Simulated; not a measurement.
# Ta2C: a trial structure relaxed, part 2 of 2

Aim: relax a trial structure of Ta2C and see where it ends.

DFT PBE, scalar-relativistic, plane waves, PAW. The steps go on from the part before.

**4. Final relaxation**

The end of the coarse run is made exact in the group found at a tolerance of 0.06 Å and reduced to its primitive cell.

Input file input.yaml:

```yaml
crystal:
  lattice:
    - [4.232688244, 0.0, 0.0]
    - [0.0, 4.232688244, 0.0]
    - [0.0, 0.0, 2.8620259123]
  atoms:
    - { symbol: Ta, position: [0.0, 0.5, 0.5] }
    - { symbol: Ta, position: [0.5, 0.0, 0.5] }
    - { symbol: C, position: [0.0, 0.0, 0.5] }
basis:
  ecutwfc: 420
kpoints:
  mp_grid: { grid: [12, 12, 16] }
hamiltonian:
  xc: pbe
scf:
  occupations: { method: gaussian, width: 0.1 }
output:
  forces: true
  stress: true
  eigenvalues: true
  write_density: true
  write_potential: true
  elf: true
  volumetric_format: npy
relax:
  adjacent_minimum: "off"
  f_tol: 0.01
  max_steps: 80
  cell: { stress_tol: 0.05 }
```

Command:

```console
$ dft run input.yaml --threads 1 --pin off --max-ram 2560MiB --backend cpu --events-out ev --progress --plain --runs-dir out
```

The program printed:

```text
Warning: RAYON_NUM_THREADS=1 ignored (pool sized by the plan → 1); use --threads N
Engine: dft, x86_64-unknown-linux-gnu
Pseudopotentials: kind: paw
Pseudopotential: Ta, paw, valence charge 13, recommended cutoff 420 eV (normal), Ta.paw
Pseudopotential: C, paw, valence charge 4, recommended cutoff 420 eV (normal), C.paw
Functional definition: PBE
  parameter kappa = 0.804
  parameter beta = 0.06672455060314922
  exchange = pbe_x(kappa = kappa, mu = beta*pi^2/3)
  correlation = pbe_c(beta = beta)
Crystal: 3 atoms, lattice volume = 51.275 Å³
Basis set: ecut = 420 eV, 1009 PW (Γ), exchange–correlation on 60×60×40 points (8 copies of the dense FFT grid, shifted against one another)
Bands: 19, of which v1, the nominal top of the filled ones, is band 15 counted from 1 (14 counted from 0)
Symmetry: 16 space group operations
Space group: P4/mmm (ITA 123), of the structure as read, at distance tolerance 3.7e-5 Å
k-points: 252 of 2304
Non-local potential: Ta, projectors of the file, l = 0: 3, l = 1: 2, l = 2: 2, l = 3: 1
Non-local potential: C, projectors of the file, l = 0: 2, l = 1: 2, l = 2: 1
PAW form: soft (Blöchl's): semilocal exchange-correlation on the pseudo side does not see the compensation charge
PAW one-centre angular grid: Ta, 590 points (default); XC on 64 Gauss nodes
PAW one-centre angular grid: C, 110 points (default); XC on 64 Gauss nodes
Initial density: superposition of atomic densities (neutral atoms: chi_scale 0, normalization atom), corrected by the library's trained network
Initial wavefunctions: pseudopotential atomic-orbital guess
Functional: x = pbe(κ = 0.804, μ = 0.2195149727645171), c = pbe(β = 0.06672455060314922)
SCF iter   1: F=—  HF=-20112.604013 eV  |F-HF|=—  |Δ(HF+E_count)|=         —  Δρ=1.00e-2  dr2=5.09e-2  ethr=1.77e-3  ⟨swp⟩=5.0  Hψ=22021  notcnv=0
preconditioner: auto → Kerker (q_TF=auto, 2.495 Å⁻¹)  [metal: Δε(μ)=0.005 eV  Ē_g=5.363 eV  σ=0.100 eV  W_gap=0.03  n_scr=10 (ndim 8)  ℏωp=19.4 eV  f_vac=0.000  D(μ)=3.20/eV (n_scr^D=38)]
SCF iter   2: F=—  HF=-20112.597918 eV  |F-HF|=—  |Δ(HF+E_count)|=   6.09e-3  Δρ=6.11e-3  dr2=2.20e-2  ethr=1.70e-4  ⟨swp⟩=1.0  Hψ=6813  notcnv=0  defer=1
SCF iter   3: F=—  HF=-20112.592785 eV  |F-HF|=—  |Δ(HF+E_count)|=   5.13e-3  Δρ=8.94e-4  dr2=5.37e-4  ethr=7.34e-5  ⟨swp⟩=2.0  Hψ=5860  notcnv=0  defer=1
SCF iter   4: F=—  HF=-20112.592643 eV  |F-HF|=—  |Δ(HF+E_count)|=   1.42e-4  Δρ=2.25e-4  dr2=2.39e-5  ethr=1.79e-6  ⟨swp⟩=2.0  Hψ=6095  notcnv=0  defer=1
SCF iter   5: F=—  HF=-20112.592775 eV  |F-HF|=—  |Δ(HF+E_count)|=   1.32e-4  Δρ=6.23e-5  dr2=2.17e-6  ethr=7.95e-8  ⟨swp⟩=2.0  Hψ=6030  notcnv=0  defer=2
SCF iter   6: F=-20112.592776 eV  HF=-20112.592776 eV  |F-HF|=6.26e-8  |Δ(HF+E_count)|=   6.42e-7  Δρ=1.54e-5  dr2=9.46e-8  ethr=3.33e-10  ⟨swp⟩=7.8  Hψ=31042  notcnv=0
SCF 1 converged in 6 iterations: F = -20112.592776 eV  dr2 = 9.46e-8
relax step   1: F+E_penalty+E_count = -20112.59277604 eV  Δ(F+E_penalty+E_count) = +0.000e0 eV  max|allowed force component| = 1.134e-29 eV/Å  Δτ_max = 0.0000 Å  P = +0.228 GPa  Ω = 51.275 Å³  (6 SCF iters, dr2 threshold 1.00e-7 eV, accepted)
Crystal: 3 atoms, lattice volume = 51.724 Å³
Initial density: handed on by an earlier stage of this run
Initial wavefunctions: those handed on with the density
iter 1 solved again at ethr=9.27e-6 eV; its pass at ethr=3.10e-3 eV (dr2=2.78e-3 eV) is discarded
SCF iter   1: F=—  HF=-20112.592557 eV  |F-HF|=—  |Δ(HF+E_count)|=         —  Δρ=1.74e-3  dr2=2.82e-3  ethr=9.27e-6  ⟨swp⟩=1.6  Hψ=29835  notcnv=0
preconditioner: auto → Kerker (q_TF=auto, 2.492 Å⁻¹)  [metal: Δε(μ)=0.003 eV  Ē_g=5.337 eV  σ=0.100 eV  W_gap=0.01  n_scr=10 (ndim 8)  ℏωp=19.3 eV  f_vac=0.000  D(μ)=3.07/eV (n_scr^D=30)]
SCF iter   2: F=—  HF=-20112.592194 eV  |F-HF|=—  |Δ(HF+E_count)|=   3.63e-4  Δρ=8.55e-4  dr2=6.58e-4  ethr=9.27e-6  ⟨swp⟩=1.4  Hψ=4877  notcnv=0
SCF iter   3: F=—  HF=-20112.592050 eV  |F-HF|=—  |Δ(HF+E_count)|=   1.44e-4  Δρ=1.46e-4  dr2=1.73e-5  ethr=2.19e-6  ⟨swp⟩=1.8  Hψ=5097  notcnv=0
SCF iter   4: F=—  HF=-20112.592180 eV  |F-HF|=—  |Δ(HF+E_count)|=   1.30e-4  Δρ=4.33e-5  dr2=7.69e-7  ethr=5.77e-8  ⟨swp⟩=2.0  Hψ=5930  notcnv=0
iter 5 did not close the SCF: its close was put off for the readings that it lacked (scf_convergence_deferred on its scf_iter line)
SCF iter   5: F=-20112.592180 eV  HF=-20112.592180 eV  |F-HF|=1.28e-9  |Δ(HF+E_count)|=   1.38e-7  Δρ=5.68e-6  dr2=1.35e-8  ethr=2.56e-9  ⟨swp⟩=2.0  Hψ=5960  notcnv=0
SCF iter   6: F=-20112.592180 eV  HF=-20112.592180 eV  |F-HF|=2.87e-10  |Δ(HF+E_count)|=   3.84e-9  Δρ=1.11e-6  dr2=1.07e-9  ethr=4.50e-11  ⟨swp⟩=5.6  Hψ=26608  notcnv=0
SCF 2 converged in 6 iterations: F = -20112.592180 eV  dr2 = 1.07e-9
relax step   2: F+E_penalty+E_count = -20112.59218002 eV  Δ(F+E_penalty+E_count) = +5.960e-4 eV  max|allowed force component| = 7.613e-29 eV/Å  Δτ_max = 0.0000 Å  P = -0.680 GPa  Ω = 51.724 Å³  energy of the carried Pulay correction = -3.655e-4 eV  (6 SCF iters, dr2 threshold 3.00e-7 eV, rejected (line search))
Crystal: 3 atoms, lattice volume = 51.420 Å³
Basis set: ecut = 420 eV, 997 PW (Γ), exchange–correlation on 60×60×40 points (8 copies of the dense FFT grid, shifted against one another)
iter 1 solved again at ethr=7.58e-7 eV; its pass at ethr=3.10e-3 eV (dr2=2.27e-4 eV) is discarded
SCF iter   1: F=—  HF=-20112.593192 eV  |F-HF|=—  |Δ(HF+E_count)|=         —  Δρ=6.15e-4  dr2=2.59e-4  ethr=7.58e-7  ⟨swp⟩=2.2  Hψ=29327  notcnv=0
preconditioner: auto → Kerker (q_TF=auto, 2.494 Å⁻¹)  [metal: Δε(μ)=0.006 eV  Ē_g=5.348 eV  σ=0.100 eV  W_gap=0.03  n_scr=10 (ndim 8)  ℏωp=19.4 eV  f_vac=0.000  D(μ)=3.04/eV (n_scr^D=30)]
SCF iter   2: F=—  HF=-20112.593155 eV  |F-HF|=—  |Δ(HF+E_count)|=   3.77e-5  Δρ=3.44e-4  dr2=7.97e-5  ethr=7.58e-7  ⟨swp⟩=1.4  Hψ=4892  notcnv=0
SCF iter   3: F=—  HF=-20112.593264 eV  |F-HF|=—  |Δ(HF+E_count)|=   1.09e-4  Δρ=5.66e-5  dr2=2.22e-6  ethr=2.66e-7  ⟨swp⟩=2.2  Hψ=5887  notcnv=0
SCF iter   4: F=—  HF=-20112.593263 eV  |F-HF|=—  |Δ(HF+E_count)|=   5.33e-7  Δρ=1.79e-5  dr2=1.06e-7  ethr=7.39e-9  ⟨swp⟩=2.0  Hψ=6103  notcnv=0
SCF iter   5: F=—  HF=-20112.593263 eV  |F-HF|=—  |Δ(HF+E_count)|=   3.39e-8  Δρ=2.20e-6  dr2=1.96e-9  ethr=3.53e-10  ⟨swp⟩=2.0  Hψ=6157  notcnv=0
SCF iter   6: F=—  HF=-20112.593263 eV  |F-HF|=—  |Δ(HF+E_count)|=  5.17e-10  Δρ=4.46e-7  dr2=1.04e-10  ethr=6.52e-12  ⟨swp⟩=2.0  Hψ=7766  notcnv=0
SCF iter   7: F=-20112.593263 eV  HF=-20112.593263 eV  |F-HF|=3.64e-12  |Δ(HF+E_count)|=  1.46e-11  Δρ=9.27e-8  dr2=7.59e-12  ethr=1.00e-12  ⟨swp⟩=5.8  Hψ=19861  notcnv=0
SCF 3 converged in 7 iterations: F = -20112.593263 eV  dr2 = 7.59e-12
relax step   3: F+E_penalty+E_count = -20112.59326331 eV  Δ(F+E_penalty+E_count) = -4.873e-4 eV  max|allowed force component| = 9.992e-30 eV/Å  Δτ_max = 0.0000 Å  P = +0.078 GPa  Ω = 51.420 Å³  energy of the carried Pulay correction = -1.090e-4 eV  (7 SCF iters, accepted)
Crystal: 3 atoms, lattice volume = 51.456 Å³
iter 1 solved again at ethr=1.42e-7 eV; its pass at ethr=3.10e-3 eV (dr2=4.25e-5 eV) is discarded
SCF iter   1: F=—  HF=-20112.593107 eV  |F-HF|=—  |Δ(HF+E_count)|=         —  Δρ=2.10e-4  dr2=4.34e-5  ethr=1.42e-7  ⟨swp⟩=2.1  Hψ=28878  notcnv=0
preconditioner: auto → Kerker (q_TF=auto, 2.494 Å⁻¹)  [metal: Δε(μ)=0.005 eV  Ē_g=5.347 eV  σ=0.100 eV  W_gap=0.03  n_scr=10 (ndim 8)  ℏωp=19.4 eV  f_vac=0.000  D(μ)=3.05/eV (n_scr^D=30)]
SCF iter   2: F=—  HF=-20112.593234 eV  |F-HF|=—  |Δ(HF+E_count)|=   1.27e-4  Δρ=8.02e-5  dr2=7.02e-6  ethr=1.42e-7  ⟨swp⟩=1.7  Hψ=5078  notcnv=0
SCF iter   3: F=—  HF=-20112.593232 eV  |F-HF|=—  |Δ(HF+E_count)|=   2.54e-6  Δρ=1.49e-5  dr2=2.45e-7  ethr=2.34e-8  ⟨swp⟩=1.8  Hψ=5133  notcnv=0
iter 4 did not close the SCF: its close was put off for the readings that it lacked (scf_convergence_deferred on its scf_iter line)
SCF iter   4: F=-20112.593232 eV  HF=-20112.593232 eV  |F-HF|=1.05e-8  |Δ(HF+E_count)|=   5.89e-8  Δρ=4.90e-6  dr2=1.64e-8  ethr=8.16e-10  ⟨swp⟩=2.0  Hψ=5795  notcnv=0
iter 5 did not close the SCF: its close was put off for the readings that it lacked (scf_convergence_deferred on its scf_iter line)
SCF iter   5: F=-20112.593232 eV  HF=-20112.593232 eV  |F-HF|=2.58e-10  |Δ(HF+E_count)|=   3.05e-9  Δρ=1.06e-6  dr2=7.28e-10  ethr=5.47e-11  ⟨swp⟩=2.0  Hψ=6392  notcnv=0
SCF iter   6: F=-20112.593232 eV  HF=-20112.593232 eV  |F-HF|=1.09e-11  |Δ(HF+E_count)|=  8.00e-11  Δρ=1.76e-7  dr2=2.56e-11  ethr=2.43e-12  ⟨swp⟩=4.9  Hψ=23569  notcnv=0
SCF 4 converged in 6 iterations: F = -20112.593232 eV  dr2 = 2.56e-11
relax step   4: F+E_penalty+E_count = -20112.59323175 eV  Δ(F+E_penalty+E_count) = +3.156e-5 eV  max|allowed force component| = 1.188e-29 eV/Å  Δτ_max = 0.0000 Å  P = -0.068 GPa  Ω = 51.456 Å³  energy of the carried Pulay correction = -1.430e-4 eV  (6 SCF iters, accepted)
Crystal: 3 atoms, lattice volume = 51.438 Å³
iter 1 solved again at ethr=1.99e-8 eV; its pass at ethr=3.10e-3 eV (dr2=5.96e-6 eV) is discarded
SCF iter   1: F=—  HF=-20112.593123 eV  |F-HF|=—  |Δ(HF+E_count)|=         —  Δρ=7.87e-5  dr2=6.02e-6  ethr=1.99e-8  ⟨swp⟩=2.2  Hψ=28878  notcnv=0
preconditioner: auto → Kerker (q_TF=auto, 2.494 Å⁻¹)  [metal: Δε(μ)=0.003 eV  Ē_g=5.349 eV  σ=0.100 eV  W_gap=0.02  n_scr=10 (ndim 8)  ℏωp=19.4 eV  f_vac=0.000  D(μ)=3.05/eV (n_scr^D=30)]
SCF iter   2: F=—  HF=-20112.593253 eV  |F-HF|=—  |Δ(HF+E_count)|=   1.31e-4  Δρ=3.34e-5  dr2=1.15e-6  ethr=1.99e-8  ⟨swp⟩=1.5  Hψ=4985  notcnv=0
iter 3 did not close the SCF: its close was put off for the readings that it lacked (scf_convergence_deferred on its scf_iter line)
SCF iter   3: F=-20112.593253 eV  HF=-20112.593253 eV  |F-HF|=9.66e-9  |Δ(HF+E_count)|=   2.33e-7  Δρ=4.29e-6  dr2=1.64e-8  ethr=3.83e-9  ⟨swp⟩=1.9  Hψ=5358  notcnv=0
iter 4 did not close the SCF: its close was put off for the readings that it lacked (scf_convergence_deferred on its scf_iter line)
SCF iter   4: F=-20112.593253 eV  HF=-20112.593253 eV  |F-HF|=5.38e-10  |Δ(HF+E_count)|=   5.90e-9  Δρ=1.20e-6  dr2=1.09e-9  ethr=5.47e-11  ⟨swp⟩=2.0  Hψ=6115  notcnv=0
iter 5 did not close the SCF: its close was put off for the readings that it lacked (scf_convergence_deferred on its scf_iter line)
SCF iter   5: F=-20112.593253 eV  HF=-20112.593253 eV  |F-HF|=3.64e-12  |Δ(HF+E_count)|=  2.07e-10  Δρ=3.56e-7  dr2=6.66e-11  ethr=3.62e-12  ⟨swp⟩=2.0  Hψ=6195  notcnv=0
SCF iter   6: F=-20112.593253 eV  HF=-20112.593253 eV  |F-HF|=1.46e-11  |Δ(HF+E_count)|=  1.09e-11  Δρ=7.21e-8  dr2=3.83e-12  ethr=1.00e-12  ⟨swp⟩=4.9  Hψ=20580  notcnv=0
SCF 5 converged in 6 iterations: F = -20112.593253 eV  dr2 = 3.83e-12
relax step   5: F+E_penalty+E_count = -20112.59325298 eV  Δ(F+E_penalty+E_count) = -2.123e-5 eV  max|allowed force component| = 4.174e-30 eV/Å  Δτ_max = 0.0000 Å  P = -0.000 GPa  Ω = 51.438 Å³  energy of the carried Pulay correction = -1.262e-4 eV  (6 SCF iters, accepted)
Initial wavefunctions: pseudopotential atomic-orbital guess (no wavefunctions were taken with the density)
iter 1 solved again at ethr=2.42e-8 eV; its pass at ethr=3.10e-3 eV (dr2=7.26e-6 eV) is discarded
SCF iter   1: F=—  HF=-20112.593258 eV  |F-HF|=—  |Δ(HF+E_count)|=         —  Δρ=1.27e-5  dr2=9.70e-9  ethr=2.42e-8  ⟨swp⟩=3.4  Hψ=35674  notcnv=0
preconditioner: auto → Kerker (q_TF=auto, 2.494 Å⁻¹)  [metal: Δε(μ)=0.001 eV  Ē_g=5.349 eV  σ=0.100 eV  W_gap=0.00  n_scr=10 (ndim 8)  ℏωp=19.4 eV  f_vac=0.000  D(μ)=3.05/eV (n_scr^D=30)]
SCF iter   2: F=—  HF=-20112.593390 eV  |F-HF|=—  |Δ(HF+E_count)|=   1.32e-4  Δρ=7.07e-6  dr2=6.23e-9  ethr=3.23e-11  ⟨swp⟩=3.0  Hψ=9849  notcnv=0
SCF iter   3: F=—  HF=-20112.593390 eV  |F-HF|=—  |Δ(HF+E_count)|=   1.09e-8  Δρ=2.46e-6  dr2=4.03e-10  ethr=2.08e-11  ⟨swp⟩=2.0  Hψ=6190  notcnv=0
SCF iter   4: F=—  HF=-20112.593390 eV  |F-HF|=—  |Δ(HF+E_count)|=   1.67e-9  Δρ=8.00e-7  dr2=3.70e-11  ethr=1.34e-12  ⟨swp⟩=2.0  Hψ=6198  notcnv=0
iter 5 did not close the SCF: its close was put off for the readings that it lacked (scf_convergence_deferred on its scf_iter line)
SCF iter   5: F=-20112.593390 eV  HF=-20112.593390 eV  |F-HF|=1.82e-11  |Δ(HF+E_count)|=  1.86e-10  Δρ=2.50e-7  dr2=8.94e-12  ethr=1.00e-12  ⟨swp⟩=1.4  Hψ=4894  notcnv=0
iter 6 did not close the SCF: its close was put off for the readings that it lacked (scf_convergence_deferred on its scf_iter line)
SCF iter   6: F=-20112.593390 eV  HF=-20112.593390 eV  |F-HF|=7.28e-12  |Δ(HF+E_count)|=  1.82e-11  Δρ=1.08e-7  dr2=3.09e-12  ethr=1.00e-12  ⟨swp⟩=1.0  Hψ=4788  notcnv=0
iter 7 did not close the SCF: its close was put off for the readings that it lacked (scf_convergence_deferred on its scf_iter line)
SCF iter   7: F=-20112.593390 eV  HF=-20112.593390 eV  |F-HF|=7.28e-12  |Δ(HF+E_count)|=  7.28e-12  Δρ=4.78e-8  dr2=8.40e-13  ethr=1.00e-12  ⟨swp⟩=1.0  Hψ=4788  notcnv=0
iter 8 did not close the SCF: its close was put off for the readings that it lacked (scf_convergence_deferred on its scf_iter line)
SCF iter   8: F=-20112.593390 eV  HF=-20112.593390 eV  |F-HF|=3.64e-12  |Δ(HF+E_count)|=  1.46e-11  Δρ=2.19e-8  dr2=1.57e-13  ethr=1.00e-12  ⟨swp⟩=1.0  Hψ=4788  notcnv=0
SCF iter   9: F=-20112.593390 eV  HF=-20112.593390 eV  |F-HF|=3.64e-12  |Δ(HF+E_count)|=  1.46e-11  Δρ=1.40e-9  dr2=1.08e-15  ethr=1.00e-12  ⟨swp⟩=3.1  Hψ=15935  notcnv=0
SCF 6 converged in 9 iterations: F = -20112.593390 eV  dr2 = 1.08e-15
relax step   6: F+E_penalty+E_count = -20112.59339041 eV  Δ(F+E_penalty+E_count) = -1.374e-4 eV  max|allowed force component| = 8.415e-30 eV/Å  Δτ_max = 0.0000 Å  P = +0.003 GPa  Ω = 51.438 Å³  stress off target by 9.51e-3 GPa  SCF on the basis re-selected at this cell (its energy is not comparable with the rows above)  (9 SCF iters)
basis re-selected at this cell: Δ(F+E_penalty+E_count) = -1.374e-4 eV, ΔP = +0.004 GPa vs the last step (what re-selecting the basis moved, of the pressure what is left beyond the Pulay correction that the steps carried, after the strain that the cell walked since its last selection, with what the two solves' SCF thresholds leave and, on support functions, any second-order correction that the steps lacked; it is no measure of the basis error at this ecutwfc). This SCF's stress stands 9.51e-3 GPa from its target on what of the cell is left free (relax.cell.stress_tol is 5.00e-2 GPa) and its largest allowed force component is 8.41e-30 eV/Å (relax.f_tol is 1.00e-2 eV/Å): within both
SCF converged after 9 iterations
Free energy (F): -20112.593390 eV
Harris-Foulkes:  -20112.593390 eV  (|F-HF|=3.64e-12)
Internal energy: -20112.578162 eV  (E = F + TS)
E sigma→0 (E₀):  -20112.585776 eV
Entropy (-TS):   -0.015228 eV (-5.076 meV/atom)
Fermi energy:    14.001912 eV
--- Per-component energies (eV) ---
  E_band       = -312.426066
  E_kinetic    = 814.657817
  E_local      = -1575.669930  (includes V_loc(G=0)·N_el)
  E_nonlocal   = 57.016243
  E_hartree    = 543.321972
  E_xc         = -482.027199
  E_vxc        = -463.666092  (∫ρ·V_xc dr)
  E_paw        = -16891.637745  (= ΣΔE_a)
  E_vpaw       = -231.408365  (= ΣTr[D̂ρ^β])
  E_aug_tail   = 0.000316  (compensation charges beyond the density's cutoff)
  E_ewald      = -2578.239637
  E_smearing   = -0.015228  (= −TS)
  E_closure    = -0.000000  (closes the sum)
  Σ components = -20112.593390   (vs F -20112.593390, Δ=0.00e0)
--- Forces (eV/Å), atoms counted from 1 ---
  atom   1  Ta     0.00000000    -0.00000000     0.00000000
  atom   2  Ta     0.00000000     0.00000000     0.00000000
  atom   3  C     -0.00000000    -0.00000000     0.00000000
  max |Σ_I F_I| component: 1.81e-29 eV/Å
--- Stress (GPa, compression-positive) ---
        0.000446       0.000000       0.000000
        0.000000       0.000446       0.000000
        0.000000       0.000000       0.009515
  P = ⅓ Tr σ = 0.0035 GPa (0.035 kbar)
--- Band table (eV; the first three rows and the last of 252) ---
  k-point 0: bands = ["-53.7534", "-53.6941", "-20.5311", "-20.5311", "-20.0341", "-20.0341", "-19.9305", "-19.8416", "1.6827", "8.8907", "11.6353", "11.6682", "12.2029", "12.7055", "12.7055", "15.7887", "16.5629", "16.5629", "17.6599"]
  k-point 1: bands = ["-53.7516", "-53.6924", "-20.5277", "-20.5277", "-20.0315", "-20.0315", "-19.9609", "-19.8702", "1.7246", "8.9795", "11.6646", "11.7382", "12.3936", "12.7019", "12.7019", "15.6562", "16.2982", "16.2982", "17.6730"]
  k-point 2: bands = ["-53.7465", "-53.6874", "-20.5180", "-20.5180", "-20.0469", "-20.0240", "-20.0240", "-19.9509", "1.8462", "9.2293", "11.7494", "11.9159", "12.6848", "12.6848", "12.9574", "15.3480", "15.6999", "15.6999", "17.7106"]
  k-point 251: bands = ["-53.6770", "-53.6770", "-20.6190", "-20.6190", "-20.5439", "-20.4971", "-19.9485", "-19.8532", "6.0622", "8.2524", "8.8046", "8.8046", "10.9504", "14.6477", "14.6477", "15.9784", "16.0645", "17.5168", "17.5168"]
--- Relaxed structure (5 steps of the walk, 4 accepted, 1 SCFs on fresh bases) ---
  F+E_penalty+E_count = -20112.59339041 eV   max|allowed force component| = 8.415e-30 eV/Å   (the final SCF, on the basis selected at the relaxed cell)
  cell:  # Å, volume = 51.4382 Å³
    - [4.230115396700129, -6.857062071629276e-36, 0.0]
    - [-6.857062071629276e-36, 4.230115396700129, 0.0]
    - [0.0, 0.0, 2.874623919487222]
  atoms:
    - { symbol: Ta, position: [1.3122182611744725e-37, 0.5, 0.5] }
    - { symbol: Ta, position: [0.5, -3.668193904694067e-38, 0.5] }
    - { symbol: C, position: [-1.7600387788768708e-37, -1.4638060849962138e-38, 0.5] }
```

It took 93 s on 1 thread of Intel Xeon at 2.70GHz, shared host; peak memory 0.53 GiB.

Relaxation path:

| step | E - E(step 1) (eV/cell) | largest force component (eV/Å) | pressure (GPa) | volume (Å³) |
| --- | --- | --- | --- | --- |
| 1 | 0.0000 | 0.0000 | 0.23 | 51.28 |
| 2 | 0.0006 | 0.0000 | -0.68 | 51.72 |
| 3 | -0.0005 | 0.0000 | 0.08 | 51.42 |
| 4 | -0.0005 | 0.0000 | -0.07 | 51.46 |
| 5 | -0.0005 | 0.0000 | 0.00 | 51.44 |
| 6 | -0.0006 | 0.0000 | 0.00 | 51.44 |

Step 1 is the start. Step 6 repeats the geometry before it on a plane-wave basis chosen anew for that cell, so its energy need not be comparable with the rows above. Step 2 was tried and not accepted.

|  | before | after | change |
| --- | --- | --- | --- |
| a (Å) | 4.233 | 4.230 | -0.1 % |
| b (Å) | 4.233 | 4.230 | -0.1 % |
| c (Å) | 2.862 | 2.875 | +0.4 % |
| volume (Å³/atom) | 17.09 | 17.15 | +0.3 % |
| shortest distance (Å) | 2.116 | 2.115 | -0.1 % |
| space group (0.01 Å) | P4/mmm | P4/mmm | same |

Forces and stress were held to the start's 16 operations: a distortion of lower symmetry was not tested.

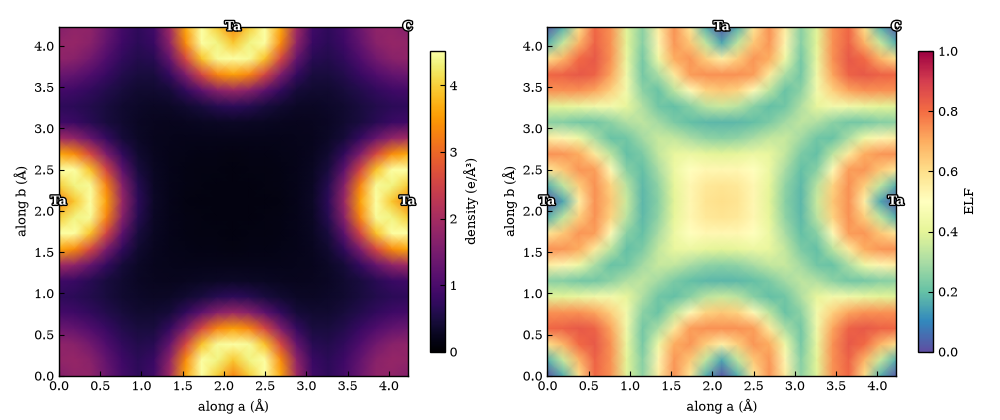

Density (left) and ELF (right) in a lattice plane of the grid's cell (edges 4.23 and 4.23 Å, at 0.500 of the third edge), which holds Ta and C. Only atoms in the plane are labelled. Both are smooth fields of the valence electrons: close to the nuclei they are not physical.

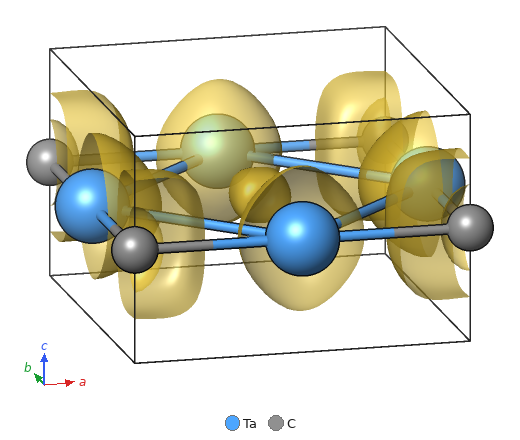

Surface of ELF = 0.54, drawn in one cell.

The highest ELF values outside the cores: 0.84 beside C, off the lines to its neighbours, 0.7 Å from C; 0.60 between the atoms, 2.1 Å from Ta; 0.51 on the Ta–Ta line, 1.4 Å from Ta.

**5. Outcome**

The summary covers parts 1 to 2. Changes of volume or cell count from the first structure of part 1.

| quantity | value |
| --- | --- |
| symmetry at the end (tolerance 0.05 Å) | space group P4/mmm (No. 123) |
| conventional cell | a = 4.230 Å, b = 4.230 Å, c = 2.875 Å, α = 90.00°, β = 90.00°, γ = 90.00° |
| volume | 17.15 Å³/atom |
| energy over the elements | +0.95 eV/atom |
| gap on the mesh | none (metal) |

In words: The space group P4/mmm (No. 123) is kept, and the volume per atom grows by 9.8 % from the first guess. The formation energy is positive, so the separate elements lie lower. No finished test with a distortion of lower symmetry is shown, so the end may be a saddle point. Spin-orbit coupling is left out for Ta.
